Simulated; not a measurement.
**Graphene on MoSe2: bands of a van der Waals stack**

Aim: the bands of graphene on MoSe2, sorted by sheet, and how their edges line up.

Method: DFT, PBEsol, plane-wave PAW, default files, scalar-relativistic.

### Step 1. The starting structure

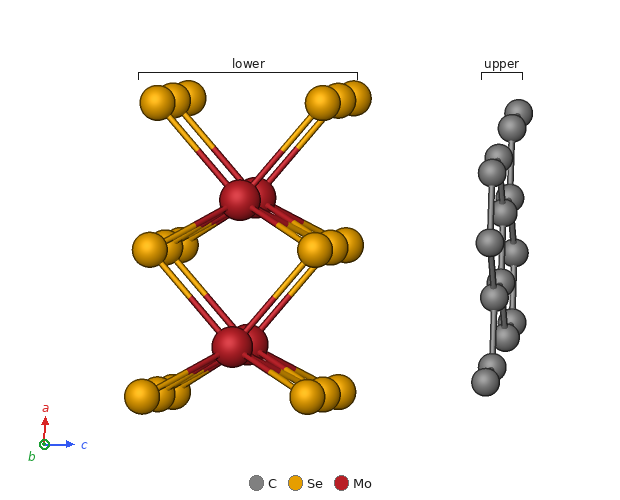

The starting structure, seen from the side, with the c axis across the page (carbon grey, selenium orange, molybdenum red). Bonds to atoms that aren't drawn are left out. Some periodic images of atoms are drawn too.

The cell holds 26 atoms: 14 C, 8 Se and 4 Mo. Cell: a = 6.541 Å, b = 6.541 Å, c = 20.576 Å, α = 90.0°, β = 90.0°, γ = 120.0°. It derives from C and MoSe2. How the cell was made: stack; lower: MoSe2; upper: graphene; cells lower: 4; cells upper: 7; strain percent: 0.66. Regions: upper, 14 atoms (14 C); lower, 12 atoms (8 Se and 4 Mo). Vacuum lies along c.

### Step 2. Relaxation

The cut or typed positions aren't at rest, and spectra shift with geometry, so the relaxation comes first. A dipole correction cancels the field between unlike faces. A dispersion term is on, which sets the spacing of the sheets.

Input file input.yaml:

```yaml
crystal:
  lattice:
    - [6.540984503, 0.0, 0.0]
    - [-3.2704922515, 5.6646587453, 0.0]
    - [0.0, 0.0, 20.5755360056]
  atoms:
    - { symbol: C, position: [0.190474286, 0.238092857, 0.659790151] }
    - { symbol: C, position: [0.333331429, 0.666664286, 0.659790151] }
    - { symbol: C, position: [0.476188571, 0.095235714, 0.659790151] }
    - { symbol: C, position: [0.619045714, 0.523807143, 0.659790151] }
    - { symbol: C, position: [0.761902857, 0.952378571, 0.659790151] }
    - { symbol: C, position: [0.90476, 0.38095, 0.659790151] }
    - { symbol: C, position: [0.047617143, 0.809521429, 0.659790151] }
    - { symbol: C, position: [0.238097143, 0.047621429, 0.659790151] }
    - { symbol: C, position: [0.380954286, 0.476192857, 0.659790151] }
    - { symbol: C, position: [0.523811429, 0.904764286, 0.659790151] }
    - { symbol: C, position: [0.666668571, 0.333335714, 0.659790151] }
    - { symbol: C, position: [0.809525714, 0.761907143, 0.659790151] }
    - { symbol: C, position: [0.952382857, 0.190478571, 0.659790151] }
    - { symbol: C, position: [0.09524, 0.61905, 0.659790151] }
    - { symbol: Se, position: [0.0, 0.0, 0.496975437] }
    - { symbol: Se, position: [0.0, 0.5, 0.496975437] }
    - { symbol: Se, position: [0.5, 0.0, 0.496975437] }
    - { symbol: Se, position: [0.5, 0.5, 0.496975437] }
    - { symbol: Mo, position: [0.166666666, 0.333333334, 0.418435563] }
    - { symbol: Mo, position: [0.166666667, 0.833333334, 0.418435563] }
    - { symbol: Mo, position: [0.666666666, 0.333333334, 0.418435563] }
    - { symbol: Mo, position: [0.666666666, 0.833333334, 0.418435563] }
    - { symbol: Se, position: [0.0, 0.0, 0.340209849] }
    - { symbol: Se, position: [0.0, 0.5, 0.340209849] }
    - { symbol: Se, position: [0.5, 0.0, 0.340209849] }
    - { symbol: Se, position: [0.5, 0.5, 0.340209849] }
kpoints:
  mp_grid: { grid: [3, 3, 1] }
scf:
  occupations: { method: fermi_dirac, width: 0.05 }
  n_extra_bands: 19
hamiltonian:
  xc: pbesol
  pseudopotentials: { kind: paw }
  dispersion: d3bj
output:
  forces: true
  write_potential: true
  volumetric_format: []
efield:
  axis: 3
  dipole_correction: true
relax:
  f_tol: 0.03
  max_steps: 45
```

Command:

```bash
$ dft run input.yaml --threads 4 --pin off --max-ram 14336MiB --backend cpu --events-out ev --progress --plain --runs-dir out
```

Numbers of over 12 decimals in the logs are rounded to 6 here.

What it wrote:

```text
Warning: the atoms were moved onto the symmetric positions of the space group found under crystal.symmetry.tolerance 1.0e-5 (fractional; no operation is sought that the atoms, as they stand in a round, miss by more than twice it, and no atom is moved by as much as it), and the run uses the moved positions. Before a round's move an operation carried an atom to 2.47e-5 Å from where it should land, the largest such dist [...]
scf.n_extra_bands = 19 over 120 filled bands (N_el = 240.0): the run solves 139 bands
Engine: dft, aarch64-unknown-linux-gnu
Pseudopotentials: kind: paw
Pseudopotential: C, paw, valence charge 4, recommended cutoff 420 eV (normal), C.paw
Pseudopotential: Se, paw, valence charge 16, recommended cutoff 420 eV (normal), Se.paw
Pseudopotential: Mo, paw, valence charge 14, recommended cutoff 420 eV (normal), Mo.paw
Functional definition: PBEsol
  exchange = pbesol_x
  correlation = pbesol_c
Crystal: 26 atoms, lattice volume = 762.374 Å³
Basis set: ecut = 420 eV, 14805 PW (Γ), exchange–correlation on 90×90×288 points (8 copies of the dense FFT grid, shifted against one another)
Bands: 139, of which v1, the nominal top of the filled ones, is band 120 counted from 1 (119 counted from 0)
Symmetry: 3 space group operations
Space group: P3 (ITA 143), of the structure as read, at distance tolerance 9.1e-5 Å
k-points: 3 of 9 (time reversal used)
Non-local potential: C, projectors of the file, l = 0: 2, l = 1: 2, l = 2: 1
Non-local potential: Se, projectors of the file, l = 0: 2, l = 1: 2, l = 2: 3, l = 3: 1
Non-local potential: Mo, projectors of the file, l = 0: 3, l = 1: 2, l = 2: 2, l = 3: 1
PAW form: soft (Blöchl's): semilocal exchange-correlation on the pseudo side does not see the compensation charge
PAW frozen core: C, regenerated for the run's functional, and the local potential with it (the file was generated under x = pbe(κ = 0.804, μ = 0.219515), c = pbe(β = 0.066725))
PAW frozen core: Se, regenerated for the run's functional, and the local potential with it (the file was generated under x = pbe(κ = 0.804, μ = 0.219515), c = pbe(β = 0.066725))
PAW frozen core: Mo, regenerated for the run's functional, and the local potential with it (the file was generated under x = pbe(κ = 0.804, μ = 0.219515), c = pbe(β = 0.066725))
PAW one-centre angular grid: C, 110 points (default); XC on 64 Gauss nodes
PAW one-centre angular grid: Se, 590 points (default); XC on 64 Gauss nodes
PAW one-centre angular grid: Mo, 590 points (default); XC on 64 Gauss nodes
Initial density: superposition of atomic densities (neutral atoms: chi_scale 0, normalization atom), corrected by the library's trained network
Initial wavefunctions: pseudopotential atomic-orbital guess
Functional: x = pbesol(κ = 0.804, μ = 0.123457), c = pbesol(β = 0.046)
SCF iter   1: F=—  HF=-66450.389439 eV  |F-HF|=—  |Δ(HF+E_count)|=         —  Δρ=3.87e-3  dr2=1.19e-1  ethr=1.77e-3  p=0.133 e·Å  D=3.15e-2 V/Å  ΔV_dip=-0.65 eV  dr2_dipole=4.94e-3  V_vac-E_F(+/−)=4.27/4.92 eV  ⟨swp⟩=7.3  Hψ=1604  notcnv=0  defer=3
efield: sawtooth ramp at fractional position 0.9500 (placed from the atoms, in the widest stretch of the axis that holds none; the zero of the levels goes with the place), width 0.1000; the density the first Hamiltonian is built on has a dipole p = 0.133 e·Å; the dipole correction subtracts the counter field D = 3.15e-2 V/Å, which shifts the + side's vacuum level by -0.65 eV against the − side's; the planar-averaged density in the ramp window peaks in size at 1.4e-4 e/Å³
preconditioner: auto → LDOS  [metal: Δε(μ)=0.000 eV  Ē_g=9.493 eV  σ=0.050 eV  W_gap=0.00  n_scr=152 (ndim 8)  ℏωp=15.2 eV  f_vac=0.522  D(μ)=4.45/eV (n_scr^D=6)  β→1.0]
SCF iter   2: F=—  HF=-66450.495960 eV  |F-HF|=—  |Δ(HF+E_count)|=   1.07e-1  Δρ=3.95e-3  dr2=7.58e-1  ethr=4.96e-5  p=0.164 e·Å  D=3.88e-2 V/Å  ΔV_dip=-0.80 eV  dr2_dipole=1.53e-1  V_vac-E_F(+/−)=4.39/5.18 eV  ⟨swp⟩=3.0  Hψ=927  notcnv=0  defer=25
SCF iter   3: F=—  HF=-66450.667999 eV  |F-HF|=—  |Δ(HF+E_count)|=   1.72e-1  Δρ=5.60e-3  dr2=2.24e0  ethr=4.96e-5  p=-0.108 e·Å  D=-2.56e-2 V/Å  ΔV_dip=0.53 eV  dr2_dipole=5.31e-1  V_vac-E_F(+/−)=4.38/3.85 eV  ⟨swp⟩=4.7  Hψ=1035  notcnv=0  defer=24  recentre
SCF iter   4: F=—  HF=-66450.409505 eV  |F-HF|=—  |Δ(HF+E_count)|=   2.58e-1  Δρ=9.28e-4  dr2=2.67e-2  ethr=4.96e-5  p=0.083 e·Å  D=1.97e-2 V/Å  ΔV_dip=-0.41 eV  dr2_dipole=5.41e-3  V_vac-E_F(+/−)=4.37/4.77 eV  ⟨swp⟩=3.3  Hψ=762  notcnv=0  defer=20
SCF iter   5: F=—  HF=-66450.406947 eV  |F-HF|=—  |Δ(HF+E_count)|=   2.56e-3  Δρ=4.97e-4  dr2=5.10e-3  ethr=1.11e-5  p=0.068 e·Å  D=1.61e-2 V/Å  ΔV_dip=-0.33 eV  dr2_dipole=3.75e-7  V_vac-E_F(+/−)=4.37/4.70 eV  ⟨swp⟩=2.0  Hψ=552  notcnv=0  defer=20
SCF iter   6: F=—  HF=-66450.406575 eV  |F-HF|=—  |Δ(HF+E_count)|=   3.73e-4  Δρ=1.23e-4  dr2=1.64e-4  ethr=2.12e-6  p=0.063 e·Å  D=1.48e-2 V/Å  ΔV_dip=-0.31 eV  dr2_dipole=1.52e-5  V_vac-E_F(+/−)=4.38/4.68 eV  ⟨swp⟩=2.0  Hψ=524  notcnv=0  defer=20
SCF iter   7: F=—  HF=-66450.406569 eV  |F-HF|=—  |Δ(HF+E_count)|=   5.76e-6  Δρ=5.02e-5  dr2=3.06e-5  ethr=6.83e-8  p=0.060 e·Å  D=1.43e-2 V/Å  ΔV_dip=-0.29 eV  dr2_dipole=3.06e-6  V_vac-E_F(+/−)=4.38/4.67 eV  ⟨swp⟩=2.0  Hψ=566  notcnv=0  defer=20
SCF iter   8: F=-66450.406569 eV  HF=-66450.406579 eV  |F-HF|=9.67e-6  |Δ(HF+E_count)|=   9.82e-6  Δρ=2.86e-5  dr2=1.49e-5  ethr=9.37e-9  p=0.059 e·Å  D=1.39e-2 V/Å  ΔV_dip=-0.29 eV  dr2_dipole=3.75e-7  V_vac-E_F(+/−)=4.38/4.67 eV  ⟨swp⟩=12.0  Hψ=4044  notcnv=0
SCF 1 converged in 8 iterations: F = -66450.406569 eV  dr2 = 1.49e-5
  greatest PAW one-centre occupation: 1.000 electrons in one spin orbital (limit 2), on the Se atom at site 17 (counted from 0), in its partial waves of l = 2
relax step   1: F+E_penalty+E_count = -66450.40656890 eV  Δ(F+E_penalty+E_count) = +0.000e0 eV  max|allowed force component| = 8.763e-1 eV/Å  Δτ_max = 0.0000 Å  (8 SCF iters, dr2 threshold 2.25e-5 eV, accepted)
Initial density: handed on by an earlier stage of this run
Initial wavefunctions: those handed on with the density
iter 1 solved again at ethr=9.78e-5 eV; its pass at ethr=3.10e-3 eV (dr2=2.35e-1 eV) is discarded
SCF iter   1: F=—  HF=-66450.457678 eV  |F-HF|=—  |Δ(HF+E_count)|=         —  Δρ=4.41e-3  dr2=2.16e-1  ethr=9.78e-5  p=0.059 e·Å  D=1.39e-2 V/Å  ΔV_dip=-0.29 eV  dr2_dipole=7.40e-5  V_vac-E_F(+/−)=4.39/4.68 eV  ⟨swp⟩=2.0  Hψ=1309  notcnv=0  defer=19
[...]
preconditioner: auto → LDOS  [metal: Δε(μ)=0.001 eV  Ē_g=9.296 eV  σ=0.050 eV  W_gap=0.00  n_scr=152 (ndim 8)  ℏωp=15.2 eV  f_vac=0.517  D(μ)=4.44/eV (n_scr^D=6)  β→1.0]
SCF iter   2: F=—  HF=-66450.548942 eV  |F-HF|=—  |Δ(HF+E_count)|=   2.70e-4  Δρ=3.24e-4  dr2=2.45e-3  ethr=1.63e-8  p=0.057 e·Å  D=1.35e-2 V/Å  ΔV_dip=-0.28 eV  dr2_dipole=2.69e-7  V_vac-E_F(+/−)=4.39/4.67 eV  ⟨swp⟩=3.0  Hψ=843  notcnv=0  defer=16
SCF iter   3: F=—  HF=-66450.548708 eV  |F-HF|=—  |Δ(HF+E_count)|=   2.35e-4  Δρ=8.08e-6  dr2=1.28e-6  ethr=1.63e-8  p=0.057 e·Å  D=1.35e-2 V/Å  ΔV_dip=-0.28 eV  dr2_dipole=8.49e-9  V_vac-E_F(+/−)=4.39/4.67 eV  ⟨swp⟩=3.0  Hψ=840  notcnv=0  defer=16
SCF iter   4: F=—  HF=-66450.548708 eV  |F-HF|=—  |Δ(HF+E_count)|=   3.94e-7  Δρ=8.70e-6  dr2=2.02e-6  ethr=5.34e-10  p=0.057 e·Å  D=1.35e-2 V/Å  ΔV_dip=-0.28 eV  dr2_dipole=6.60e-9  V_vac-E_F(+/−)=4.39/4.67 eV  ⟨swp⟩=3.0  Hψ=689  notcnv=0  defer=16
SCF iter   5: F=—  HF=-66450.548708 eV  |F-HF|=—  |Δ(HF+E_count)|=   1.68e-7  Δρ=4.21e-6  dr2=6.99e-7  ethr=5.34e-10  p=0.057 e·Å  D=1.35e-2 V/Å  ΔV_dip=-0.28 eV  dr2_dipole=7.59e-8  V_vac-E_F(+/−)=4.39/4.67 eV  ⟨swp⟩=2.0  Hψ=621  notcnv=0  defer=16
SCF iter   6: F=—  HF=-66450.548708 eV  |F-HF|=—  |Δ(HF+E_count)|=   8.23e-8  Δρ=1.87e-6  dr2=1.78e-7  ethr=2.91e-10  p=0.057 e·Å  D=1.35e-2 V/Å  ΔV_dip=-0.28 eV  dr2_dipole=4.10e-8  V_vac-E_F(+/−)=4.39/4.67 eV  ⟨swp⟩=2.0  Hψ=504  notcnv=0  defer=16
SCF iter   7: F=-66450.548708 eV  HF=-66450.548708 eV  |F-HF|=5.85e-8  |Δ(HF+E_count)|=   1.95e-8  Δρ=1.74e-6  dr2=9.19e-8  ethr=4.17e-11  p=0.057 e·Å  D=1.35e-2 V/Å  ΔV_dip=-0.28 eV  dr2_dipole=5.08e-9  V_vac-E_F(+/−)=4.39/4.67 eV  ⟨swp⟩=9.3  Hψ=2662  notcnv=0
SCF 8 converged in 7 iterations: F = -66450.548708 eV  dr2 = 9.19e-8
relax step   8: F+E_penalty+E_count = -66450.54870761 eV  Δ(F+E_penalty+E_count) = -3.275e-5 eV  max|allowed force component| = 3.480e-3 eV/Å  Δτ_max = 0.0000 Å  (7 SCF iters, accepted)
NSCF: frozen V_eff on 3 k-points
the band table was solved once a step of the walk had ended and its energy, with any forces and stress, was formed, with the checks that follow a solve (1825 applications of the Hamiltonian). They found nothing against the state; the energy, forces and stress were not computed again (output.eigenvalues in the input reference)
WARN: The output density's exchange-correlation potential varies sharply where the density is thin. Do not read a vacuum level from v_tot or v_xc, or from such a field of the output density. On a cell that repeats whose density bears no net charge and no dipole along the vacuum's axis use v_es (v_loc + v_h of the components); under efield.dipole_correction with no amplitude use v_es + v_field, which holds any externa [...]
SCF converged after 7 iterations
Free energy (F): -66450.548708 eV
Harris-Foulkes:  -66450.548708 eV  (|F-HF|=5.85e-8)
Internal energy: -66450.517901 eV  (E = F + TS)
E sigma→0 (E₀):  -66450.533304 eV
Entropy (-TS):   -0.030807 eV (-1.185 meV/atom)
Fermi energy:    2.776535 eV
Dipole field:    D = 0.013576 V/Å  (p = 0.057196 e·Å, saw-weighted, corrected)
Work function:   Φ+ = 4.3874 eV   Φ− = 4.6668 eV
Levels:          The Fermi level and band energies are counted from a zero that moves with the ramp; work functions are not
--- Per-component energies (eV) ---
  E_band       = -5442.874945
  E_kinetic    = 3987.480136
  E_local      = -193668.662966  (includes V_loc(G=0)·N_el)
  E_nonlocal   = -3777.459952
  E_hartree    = 94740.690057
  E_xc         = -2225.895352
  E_vxc        = -2531.030755  (∫ρ·V_xc dr)
  E_paw        = -28855.198537  (= ΣΔE_a)
  E_vpaw       = 1063.647021  (= ΣTr[D̂ρ^β])
  E_aug_tail   = -0.004495  (compensation charges beyond the density's cutoff)
  E_efield     = 0.000388  (sawtooth field / dipole correction)
  E_vefield    = 1.714974  (∫n·V_field dr)
  E_ewald      = 63344.490098
  E_disp       = -5.157486  (pairwise vdW)
  E_core_change = 9.200208  (= ΣΔE_core)
  E_smearing   = -0.030807  (= −TS)
  E_closure    = 0.000000  (closes the sum)
  Σ components = -66450.548708   (vs F -66450.548708, Δ=0.00e0)
--- Forces (eV/Å), atoms counted from 1 ---
  atom   1  C      0.00293567     0.00141582     0.00195258
  atom   2  C     -0.00000000    -0.00000000     0.00218555
  atom   3  C      0.00216380    -0.00149014    -0.00096436
  atom   4  C     -0.00237240    -0.00112884    -0.00096436
  atom   5  C     -0.00269397     0.00183446     0.00195258
  atom   6  C      0.00020860     0.00261898    -0.00096436
  atom   7  C     -0.00024170    -0.00325027     0.00195258
  atom   8  C      0.00347953     0.00074341     0.00179436
  atom   9  C      0.00284445    -0.00172529    -0.00092438
  atom  10  C      0.00007192     0.00332601    -0.00092438
  atom  11  C     -0.00000000     0.00000000     0.00320712
  atom  12  C     -0.00109595    -0.00338507     0.00179436
  atom  13  C     -0.00238358     0.00264166     0.00179436
  atom  14  C     -0.00291637    -0.00160072    -0.00092438
  atom  15  Se     0.00000000     0.00000000    -0.00044184
  atom  16  Se    -0.00125164    -0.00084393    -0.00076191
  atom  17  Se    -0.00010505     0.00150592    -0.00076191
  atom  18  Se     0.00135669    -0.00066199    -0.00076191
  atom  19  Mo    -0.00018795     0.00059384     0.00026916
  atom  20  Mo     0.00060826    -0.00013415     0.00026916
  atom  21  Mo     0.00000000     0.00000000     0.00171333
  atom  22  Mo    -0.00042031    -0.00045970     0.00026916
  atom  23  Se     0.00000000     0.00000000    -0.00302061
  atom  24  Se    -0.00078713    -0.00060480    -0.00261388
  atom  25  Se    -0.00013020     0.00098407    -0.00261388
  atom  26  Se     0.00091733    -0.00037928    -0.00261388
  max |Σ_I F_I| component: 1.02e-4 eV/Å
--- Band table (eV) ---
  k-point 0: bands = [... 116 lower, 1.4633, 1.4659, 1.4659, 1.7791, 4.0878, 4.0878, 4.0893, 4.5009, ... 15 higher]
  k-point 1: bands = [... 116 lower, 1.1910, 1.5891, 1.6766, 1.6823, 4.0515, 4.0549, 4.0703, 4.1769, ... 15 higher]
  k-point 2: bands = [... 116 lower, 1.3309, 1.3335, 2.0791, 2.7762, 2.7768, 3.6415, 3.7361, 3.7407, ... 15 higher]
--- Relaxed structure (8 steps of the walk, 8 accepted, 0 SCFs on fresh bases) ---
  F+E_penalty+E_count = -66450.54870761 eV   max|allowed force component| = 3.480e-3 eV/Å
  atoms:
    - { symbol: C, position: [0.190501, 0.238164, 0.660181] }
    - { symbol: C, position: [0.333333, 0.666667, 0.660697] }
    - { symbol: C, position: [0.476188, 0.095267, 0.660514] }
    - { symbol: C, position: [0.619079, 0.523812, 0.660514] }
    - { symbol: C, position: [0.761836, 0.952337, 0.660181] }
    - { symbol: C, position: [0.904733, 0.380921, 0.660514] }
    - { symbol: C, position: [0.047663, 0.809499, 0.660181] }
    - { symbol: C, position: [0.238160, 0.047694, 0.660164] }
    - { symbol: C, position: [0.380914, 0.476212, 0.660605] }
    - { symbol: C, position: [0.523788, 0.904702, 0.660605] }
    - { symbol: C, position: [0.666667, 0.333333, 0.660474] }
    - { symbol: C, position: [0.809534, 0.761840, 0.660164] }
    - { symbol: C, position: [0.952306, 0.190466, 0.660164] }
    - { symbol: C, position: [0.095298, 0.619086, 0.660605] }
    - { symbol: Se, position: [6.405170055271586e-18, -4.089453667918102e-18, 0.498469] }
    - { symbol: Se, position: [-0.000178579, 0.500021, 0.498299] }
    - { symbol: Se, position: [0.500200, 0.000178579, 0.498299] }
    - { symbol: Se, position: [0.499979, 0.499800, 0.498299] }
    - { symbol: Mo, position: [0.166536, 0.333221, 0.417886] }
    - { symbol: Mo, position: [0.166685, 0.833464, 0.417886] }
    - { symbol: Mo, position: [0.666667, 0.333333, 0.417795] }
    - { symbol: Mo, position: [0.666779, 0.833315, 0.417886] }
    - { symbol: Se, position: [5.3809657500129024e-18, -4.0894536679181e-18, 0.337304] }
    - { symbol: Se, position: [0.000105875, 0.500119, 0.337285] }
    - { symbol: Se, position: [0.500013, -0.000105875, 0.337285] }
    - { symbol: Se, position: [0.499881, 0.499987, 0.337285] }
```

Elapsed: 1.8 min, on 4 threads of Arm Neoverse V1, shared host; peak memory 1.8 GiB.

Step by step:

| step | energy less that of the first step (eV) | largest force component (eV/Å) |
| --- | --- | --- |
| 1 | 0.0000 | 0.8763 |
| 2 | -0.0118 | 0.7296 |
| 3 | -0.1315 | 0.0383 |
| 4 | -0.1316 | 0.0382 |
| 5 | -0.1339 | 0.0414 |
| 6 | -0.1371 | 0.2511 |
| 7 | -0.1421 | 0.0032 |
| 8 | -0.1421 | 0.0035 |

The run keeps the 3 symmetry operations that it works with, so distortions that break them were not tested.

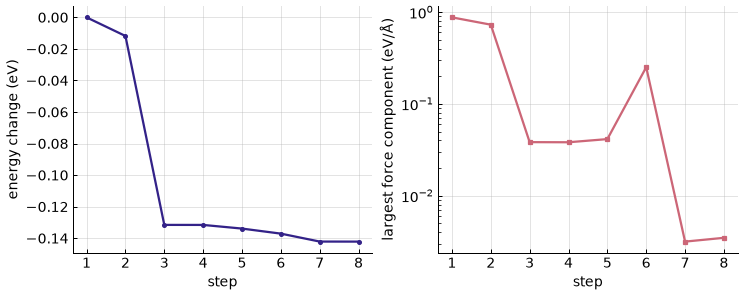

Energy and largest force along the relaxation.

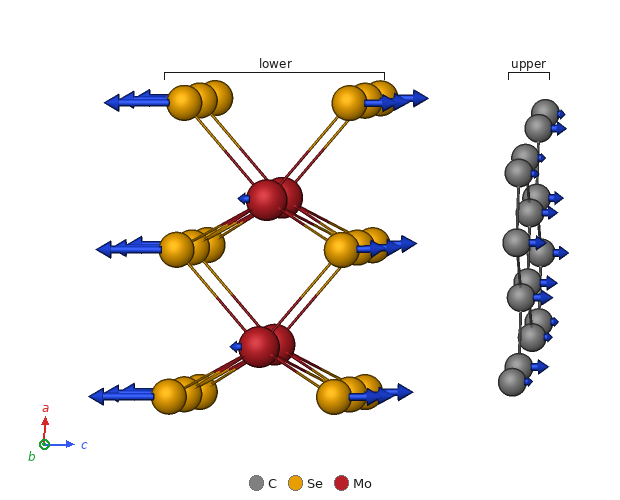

Displacements in the relaxation, exaggerated; the longest in the cell stands for 0.06 Å. Bonds to atoms that aren't drawn are left out. Some periodic images of atoms are drawn too.

The atoms that moved most (Å):

| atom | dx | dy | dz | length |
| --- | --- | --- | --- | --- |
| Se26 | -0.001 | 0.000 | -0.060 | 0.060 |
| Se24 | 0.000 | 0.001 | -0.060 | 0.060 |
| Se25 | 0.000 | -0.001 | -0.060 | 0.060 |
| Se23 | 0.000 | 0.000 | -0.060 | 0.060 |
| Se15 | 0.000 | 0.000 | 0.031 | 0.031 |
| Se16 | -0.001 | 0.000 | 0.027 | 0.027 |
| Se17 | 0.001 | 0.001 | 0.027 | 0.027 |
| Se18 | 0.001 | -0.001 | 0.027 | 0.027 |

Numbers from this step:

```
free energy               : -66450.5487 eV
energy at zero smearing   : -66450.5333 eV
smearing term TS          : 0.03081 eV
Fermi energy              : 2.777 eV
symmetry operations       : 3
work function, upper face : 4.388 eV
work function, lower face : 4.666 eV
```

The relaxation ends 5.5 meV an atom lower, with a largest force component of 0.0035 eV/Å.

(Continued in part 2 of 3.)

[Logs are printed without paths, hosts, clocks, repeated set-up lines and the standing remarks that a program may print on its own settings, such as how far it seeks lower states.]

[Hosts, paths, dates, database ids (printed as entryN), source tags and the programs' standing remarks are cut or masked in the printed files.]

[Maps of the electrostatic potential energy from the program leave out the sawtooth potential of an applied field or a dipole correction, so their vacuum need not be flat; work functions include it.]
